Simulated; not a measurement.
Run report: CuO, geometry relaxation (part 1 of 2)

CuO (P-6m2, 2 atoms in the cell), computed with DFT r2SCAN, scalar-relativistic, plane waves, PAW, spin-polarised.

The structure was made by swapping elements on the sites of another compound; it need not be a known phase. It belongs to a series of runs on one base structure; here: tungsten carbide type (P-6m2, No. 187). Figures and captions count atoms from 1; the log counts them from 0 in places.

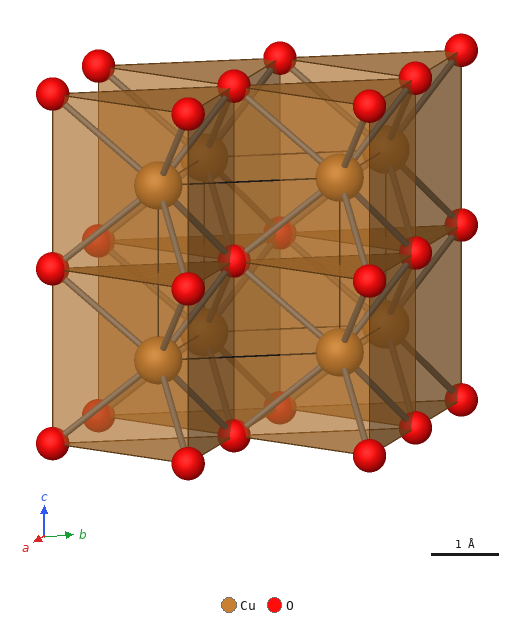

The structure as given in the input (polyhedral view of the cell of the calculation, seen slightly off an axis; polyhedra are completed across the faces of the cell). An atom can appear more than once, as a periodic image.

### The input
```yaml
crystal:
  lattice:
    - [2.8495428519, 0.0, 0.0]
    - [-1.424771426, 2.4677764989, 0.0]
    - [0.0, 0.0, 2.6721354808]
  atoms:
    - { symbol: Cu, position: [0.0, 0.0, 0.0], spin: 0.63 }
    - { symbol: O, position: [0.6666666667, 0.3333333333, 0.5], spin: 0.5 }
basis:
  ecutwfc: 500
kpoints:
  mp_grid: { grid: [24, 24, 20] }
hamiltonian:
  xc: r2scan
scf:
  occupations: { method: gaussian, width: 0.1 }
output:
  forces: true
  stress: true
  eigenvalues: true
  populations: true
magnetization:
  spin_polarized: true
relax:
  adjacent_minimum: "off"
  f_tol: 0.01
  max_steps: 80
  cell: { stress_tol: 0.05 }
```

Launched with:
```bash
dft run input.yaml --threads 1 --pin off --max-ram 3072MiB --backend cpu --events-out ev --progress --plain --runs-dir out
```

### Log
```
Engine: dft, aarch64-unknown-linux-gnu
Pseudopotentials: kind: paw
Pseudopotential: Cu, paw, valence charge 19, recommended cutoff 500 eV (meta_gga), Cu.paw
Pseudopotential: O, paw, valence charge 6, recommended cutoff 500 eV (meta_gga), O.paw
Functional definition: r2SCAN
  parameter k0 = 0.174
  parameter k1 = 0.065
  parameter a1 = 4.9479
  exchange = r2scan_x(k0 = k0, k1 = k1, a1 = a1)
  correlation = r2scan_c
Crystal: 2 atoms, lattice volume = 18.791 Å³
Basis set: ecut = 500 eV, 465 PW (Γ), exchange–correlation on 96×96×80 points (64 copies of the dense FFT grid, shifted against one another)
Bands: 18, of which v1, the nominal top of the filled ones, is band 13 counted from 1 (12 counted from 0)
Symmetry: 12 space group operations
Space group: P-6m2 (ITA 187), of the structure as read, at distance tolerance 2.7e-5 Å
Magnetic group: BNS 187.209 (UNI 1439), of the structure as read, at distance tolerance 2.7e-5 Å
k-points: 671 of 11520 (time reversal used)
Non-local potential: Cu, projectors of the file, l = 0: 3, l = 1: 2, l = 2: 3, l = 3: 1
Non-local potential: O, projectors of the file, l = 0: 2, l = 1: 2, l = 2: 1
PAW form: soft (Blöchl's): semilocal exchange-correlation on the pseudo side does not see the compensation charge
PAW frozen core: Cu, regenerated for the run's functional (the file was generated under x = pbe(κ = 0.804, μ = 0.2195149727645171), c = pbe(β = 0.06672455060314922))
PAW frozen core: O, regenerated for the run's functional (the file was generated under x = pbe(κ = 0.804, μ = 0.2195149727645171), c = pbe(β = 0.06672455060314922))
PAW one-centre angular grid: Cu, 590 points (default); XC on 160 Gauss nodes
PAW one-centre angular grid: O, 302 points (default); XC on 160 Gauss nodes
Initial density: superposition of atomic densities (chi_scale 0.1, normalization cell, long waves kept (reshape's long-wave potential 0.00 eV rms))
Starting moments: Σ|m| = 1.13 μB on 2 of 2 sites
Initial wavefunctions: pseudopotential atomic-orbital guess
Functional: x = r2scan, c = r2scan; τ floored in thin density (d = 2e-4 eV/Å³)
iter 1 solved again at ethr=2.27e-3 eV; its pass at ethr=3.10e-3 eV (dr2=5.69e-1 eV) is discarded
SCF iter   1: F=—  HF=-7197.790623 eV  |F-HF|=—  |Δ(HF+E_count)|=         —  Δρ=5.43e-2 (↑2.46e-2 ↓5.43e-2)  dr2=5.69e-1  dr2_τ=7.61e-3  dr2_m=6.71e-2  M=0.876 μB ∫|m|=0.912 μB  β_m=0.30  ethr=2.27e-3  ⟨swp⟩=1.0  Hψ=132918  notcnv=0
preconditioner: auto → none  [metal: Δε(μ)=0.001 eV  Ē_g=17.765 eV  σ=0.100 eV  W_gap=0.00  n_scr=8 (ndim 8)  ℏωp=35.3 eV  f_vac=0.000  D(μ)=1.57/eV (n_scr^D=20)  sad-step TF]
SCF iter   2: F=—  HF=-7197.802202 eV  |F-HF|=—  |Δ(HF+E_count)|=   1.16e-2  Δρ=2.08e-2 (↑1.43e-2 ↓2.08e-2)  dr2=5.96e-2  dr2_τ=4.28e-3  dr2_m=9.15e-3  M=0.897 μB ∫|m|=0.945 μB  β_m=0.30  ethr=2.27e-3  ⟨swp⟩=2.0  Hψ=36806  notcnv=0  κ⁻¹=1.0e0(r=1)
SCF iter   3: F=—  HF=-7197.879418 eV  |F-HF|=—  |Δ(HF+E_count)|=   7.72e-2  Δρ=1.61e-2 (↑1.00e-2 ↓1.61e-2)  dr2=2.98e-2  dr2_τ=1.21e-3  dr2_m=7.06e-3  M=0.922 μB ∫|m|=0.977 μB  β_m=0.30  ethr=2.38e-4  ⟨swp⟩=2.0  Hψ=44986  notcnv=0  defer=300  κ⁻¹=6.3e-3(r=2)
SCF iter   4: F=—  HF=-7197.968808 eV  |F-HF|=—  |Δ(HF+E_count)|=   8.94e-2  Δρ=1.15e-2 (↑4.82e-3 ↓1.15e-2)  dr2=8.66e-3  dr2_τ=1.63e-4  dr2_m=1.05e-2  M=0.945 μB ∫|m|=1.007 μB  β_m=0.30  ethr=1.19e-4  ⟨swp⟩=2.0  Hψ=39678  notcnv=0  defer=300  κ⁻¹=4.4e-4(r=3)
SCF iter   5: F=—  HF=-7197.976931 eV  |F-HF|=—  |Δ(HF+E_count)|=   8.12e-3  Δρ=1.15e-2 (↑4.40e-3 ↓1.15e-2)  dr2=9.78e-3  dr2_τ=1.70e-4  dr2_m=9.89e-3  M=0.964 μB ∫|m|=1.031 μB  β_m=1.00  ethr=3.46e-5  ⟨swp⟩=1.0  Hψ=22885  notcnv=0  defer=351  κ⁻¹=2.5e-6(r=4)
SCF iter   6: F=—  HF=-7197.976671 eV  |F-HF|=—  |Δ(HF+E_count)|=   2.59e-4  Δρ=8.24e-3 (↑4.20e-3 ↓8.24e-3)  dr2=1.83e-2  dr2_τ=3.24e-4  dr2_m=1.70e-3  M=0.979 μB ∫|m|=1.061 μB  β_m=0.30  ethr=3.46e-5  ⟨swp⟩=2.0  Hψ=45391  notcnv=0  defer=421  κ⁻¹=9.9e-7(r=5)
SCF iter   7: F=—  HF=-7197.981058 eV  |F-HF|=—  |Δ(HF+E_count)|=   4.39e-3  Δρ=3.58e-3 (↑3.58e-3 ↓3.22e-3)  dr2=2.62e-3  dr2_τ=4.80e-5  dr2_m=1.20e-3  M=0.989 μB ∫|m|=1.074 μB  β_m=1.00  ethr=3.46e-5  ⟨swp⟩=1.3  Hψ=34766  notcnv=0  defer=1623  κ⁻¹=9.5e-7(r=6)
SCF iter   8: F=—  HF=-7197.982886 eV  |F-HF|=—  |Δ(HF+E_count)|=   1.83e-3  Δρ=1.81e-3 (↑1.81e-3 ↓1.05e-3)  dr2=3.68e-4  dr2_τ=1.08e-5  dr2_m=2.63e-4  M=0.995 μB ∫|m|=1.087 μB  β_m=1.00  ethr=1.05e-5  ⟨swp⟩=1.9  Hψ=24877  notcnv=0  defer=1623  κ⁻¹=3.3e-7(r=7)
SCF iter   9: F=—  HF=-7197.984646 eV  |F-HF|=—  |Δ(HF+E_count)|=   1.76e-3  Δρ=7.15e-4 (↑7.15e-4 ↓4.93e-4)  dr2=1.01e-5  dr2_τ=1.35e-6  dr2_m=6.09e-5  M=0.998 μB ∫|m|=1.093 μB  β_m=1.20  ethr=1.47e-6  ⟨swp⟩=2.1  Hψ=29964  notcnv=0  defer=1623
Mixer restart at iter 9: flushing history
spin-set hold released at iteration 9 (site moments contracting): the magnetisation degrees of freedom join the quasi-Newton model from the next iteration; the mixer history was flushed
SCF iter  10: F=—  HF=-7197.986015 eV  |F-HF|=—  |Δ(HF+E_count)|=   1.37e-3  Δρ=3.04e-4 (↑1.86e-4 ↓3.04e-4)  dr2=1.18e-5  dr2_τ=2.79e-7  dr2_m=6.97e-6  M=0.999 μB ∫|m|=1.096 μB  β_m=1.20  ethr=4.04e-8  ⟨swp⟩=2.0  Hψ=39385  notcnv=0  defer=1623  κ⁻¹=1.0e0(r=1)
SCF iter  11: F=—  HF=-7197.987029 eV  |F-HF|=—  |Δ(HF+E_count)|=   1.01e-3  Δρ=1.50e-4 (↑1.50e-4 ↓1.22e-4)  dr2=2.03e-6  dr2_τ=1.48e-7  dr2_m=1.41e-6  M=0.999 μB ∫|m|=1.097 μB  β_m=1.20  ethr=4.04e-8  ⟨swp⟩=2.0  Hψ=39355  notcnv=0  defer=1623  κ⁻¹=2.1e-1(r=2)
SCF iter  12: F=—  HF=-7197.987852 eV  |F-HF|=—  |Δ(HF+E_count)|=   8.23e-4  Δρ=1.51e-4 (↑1.16e-4 ↓1.51e-4)  dr2=2.06e-6  dr2_τ=5.35e-8  dr2_m=1.67e-6  M=0.999 μB ∫|m|=1.099 μB  β_m=1.20  ethr=8.14e-9  ⟨swp⟩=2.1  Hψ=39674  notcnv=0  defer=1624  κ⁻¹=7.3e-3(r=3)
SCF iter  13: F=—  HF=-7197.988426 eV  |F-HF|=—  |Δ(HF+E_count)|=   5.74e-4  Δρ=1.06e-4 (↑7.09e-5 ↓1.06e-4)  dr2=1.72e-6  dr2_τ=2.85e-8  dr2_m=3.12e-7  M=1.000 μB ∫|m|=1.100 μB  β_m=1.20  ethr=8.14e-9  ⟨swp⟩=2.3  Hψ=40959  notcnv=0  defer=1624  κ⁻¹=1.3e-3(r=4)
SCF iter  14: F=—  HF=-7197.988579 eV  |F-HF|=—  |Δ(HF+E_count)|=   1.53e-4  Δρ=5.30e-5 (↑3.23e-5 ↓5.30e-5)  dr2=2.42e-7  dr2_τ=6.10e-9  dr2_m=1.70e-7  M=1.000 μB ∫|m|=1.101 μB  β_m=1.20  ethr=6.87e-9  ⟨swp⟩=2.1  Hψ=39528  notcnv=0  defer=1624  κ⁻¹=4.2e-4(r=5)
SCF iter  15: F=—  HF=-7197.988565 eV  |F-HF|=—  |Δ(HF+E_count)|=   1.41e-5  Δρ=2.84e-5 (↑2.84e-5 ↓2.24e-5)  dr2=2.50e-8  dr2_τ=1.43e-9  dr2_m=1.03e-7  M=1.000 μB ∫|m|=1.102 μB  β_m=1.20  ethr=4.00e-10  ⟨swp⟩=8.6  Hψ=114490  notcnv=0  κ⁻¹=4.1e-4(r=6)
SCF iter  16: F=—  HF=-7197.988581 eV  |F-HF|=—  |Δ(HF+E_count)|=   1.56e-5  Δρ=5.77e-6 (↑4.64e-6 ↓5.77e-6)  dr2=1.13e-9  dr2_τ=5.63e-11  dr2_m=4.08e-9  M=1.000 μB ∫|m|=1.101 μB  β_m=1.20  ethr=1.00e-10  ⟨swp⟩=5.3  Hψ=105582  notcnv=0  κ⁻¹=2.3e-5(r=7)
SCF iter  17: F=-7197.988581 eV  HF=-7197.988581 eV  |F-HF|=1.41e-8  |Δ(HF+E_count)|=   4.92e-8  Δρ=1.88e-6 (↑1.18e-6 ↓1.88e-6)  dr2=4.57e-10  dr2_τ=1.49e-11  dr2_m=1.55e-10  M=1.000 μB ∫|m|=1.101 μB  ethr=4.51e-12  ⟨swp⟩=3.0  Hψ=63112  notcnv=0
SCF 1 converged in 17 iterations: F = -7197.988581 eV  dr2 = 4.57e-10
  greatest PAW one-centre occupation: 1.000 electrons in one spin orbital (limit 2), on the Cu atom at site 0 (counted from 0), in its partial waves of l = 0
relax step   1: F+E_penalty+E_count = -7197.98858073 eV  Δ(F+E_penalty+E_count) = +0.000e0 eV  max|allowed force component| = 1.735e-17 eV/Å  Δτ_max = 0.0000 Å  P = -0.034 GPa  Ω = 18.791 Å³  (17 SCF iters, dr2 threshold 1.00e-7 eV, accepted)
Initial density: handed on by an earlier stage of this run
Starting moments: Σ|m| = 1.13 μB on 2 of 2 sites; this step starts from the density that it was given
Initial wavefunctions: those handed on with the density
iter 1 solved again at ethr=7.72e-10 eV; its pass at ethr=3.10e-3 eV (dr2=1.93e-7 eV) is discarded
SCF iter   1: F=—  HF=-7197.988584 eV  |F-HF|=—  |Δ(HF+E_count)|=         —  Δρ=3.21e-5 (↑3.21e-5 ↓2.67e-5)  dr2=2.73e-7  dr2_τ=7.74e-7  dr2_m=2.47e-8  M=1.000 μB ∫|m|=1.101 μB  β_m=1.20  ethr=7.72e-10  ⟨swp⟩=3.2  Hψ=141082  notcnv=0
preconditioner: auto → none  [metal: Δε(μ)=0.003 eV  Ē_g=17.474 eV  σ=0.100 eV  W_gap=0.02  n_scr=8 (ndim 8)  ℏωp=35.3 eV  f_vac=0.004  D(μ)=0.52/eV (n_scr^D=0)]
SCF iter   2: F=—  HF=-7197.988586 eV  |F-HF|=—  |Δ(HF+E_count)|=   1.99e-6  Δρ=1.74e-5 (↑1.43e-5 ↓1.74e-5)  dr2=5.52e-8  dr2_τ=1.77e-9  dr2_m=5.27e-9  M=1.000 μB ∫|m|=1.101 μB  β_m=1.20  ethr=2.72e-10  ⟨swp⟩=2.0  Hψ=87318  notcnv=0  κ⁻¹=1.0e0(r=1)
SCF iter   3: F=-7197.988586 eV  HF=-7197.988586 eV  |F-HF|=1.86e-8  |Δ(HF+E_count)|=   1.14e-8  Δρ=1.27e-5 (↑9.57e-6 ↓1.27e-5)  dr2=2.31e-8  dr2_τ=9.41e-10  dr2_m=3.27e-9  M=1.000 μB ∫|m|=1.101 μB  ethr=2.21e-10  ⟨swp⟩=3.5  Hψ=66077  notcnv=0
SCF 2 converged in 3 iterations: F = -7197.988586 eV  dr2 = 2.31e-8
relax step   2: F+E_penalty+E_count = -7197.98858589 eV  Δ(F+E_penalty+E_count) = -5.153e-6 eV  max|allowed force component| = 3.238e-17 eV/Å  Δτ_max = 0.0000 Å  P = -0.018 GPa  Ω = 18.791 Å³  energy of the carried Pulay correction = -1.492e-7 eV  (3 SCF iters, dr2 threshold 6.80e-8 eV, accepted)
Crystal: 2 atoms, lattice volume = 18.790 Å³
iter 1 solved again at ethr=2.65e-10 eV; its pass at ethr=3.10e-3 eV (dr2=6.63e-8 eV) is discarded
SCF iter   1: F=—  HF=-7197.988587 eV  |F-HF|=—  |Δ(HF+E_count)|=         —  Δρ=1.96e-5 (↑1.96e-5 ↓1.81e-5)  dr2=8.45e-8  dr2_τ=1.10e-7  dr2_m=4.33e-9  M=1.000 μB ∫|m|=1.101 μB  β_m=1.20  ethr=2.65e-10  ⟨swp⟩=2.0  Hψ=130368  notcnv=0
SCF iter   2: F=—  HF=-7197.988587 eV  |F-HF|=—  |Δ(HF+E_count)|=   2.51e-7  Δρ=1.33e-5 (↑1.17e-5 ↓1.33e-5)  dr2=2.99e-8  dr2_τ=1.11e-9  dr2_m=2.45e-9  M=1.000 μB ∫|m|=1.101 μB  β_m=1.20  ethr=2.65e-10  ⟨swp⟩=2.0  Hψ=40886  notcnv=0  κ⁻¹=1.0e0(r=1)
SCF iter   3: F=—  HF=-7197.988587 eV  |F-HF|=—  |Δ(HF+E_count)|=   8.09e-9  Δρ=9.24e-6 (↑8.03e-6 ↓9.24e-6)  dr2=1.17e-8  dr2_τ=5.92e-10  dr2_m=1.10e-9  M=1.000 μB ∫|m|=1.101 μB  β_m=1.20  ethr=1.20e-10  ⟨swp⟩=1.8  Hψ=29562  notcnv=0  κ⁻¹=1.6e-1(r=2)
SCF iter   4: F=-7197.988587 eV  HF=-7197.988587 eV  |F-HF|=7.35e-9  |Δ(HF+E_count)|=   1.11e-8  Δρ=5.35e-6 (↑5.35e-6 ↓5.35e-6)  dr2=3.63e-9  dr2_τ=2.20e-10  dr2_m=9.11e-11  M=1.000 μB ∫|m|=1.101 μB  ethr=2.89e-11  ⟨swp⟩=3.2  Hψ=63503  notcnv=0
SCF 3 converged in 4 iterations: F = -7197.988587 eV  dr2 = 3.63e-9
relax step   3: F+E_penalty+E_count = -7197.98858730 eV  Δ(F+E_penalty+E_count) = -1.412e-6 eV  max|allowed force component| = 3.701e-17 eV/Å  Δτ_max = 0.0000 Å  P = -0.005 GPa  Ω = 18.790 Å³  energy of the carried Pulay correction = +7.741e-7 eV  (4 SCF iters, dr2 threshold 7.23e-9 eV, accepted)
Initial wavefunctions: pseudopotential atomic-orbital guess (no wavefunctions were taken with the density)
iter 1 solved again at ethr=1.01e-9 eV; its pass at ethr=3.10e-3 eV (dr2=2.52e-7 eV) is discarded
```

Timing: the r2SCAN cell relaxation behind this (2 atoms in its input) took 6 min of wall time on one thread of Arm Neoverse V2, with a peak memory of 0.9 GiB. The host was shared with other jobs. The program was a development build.
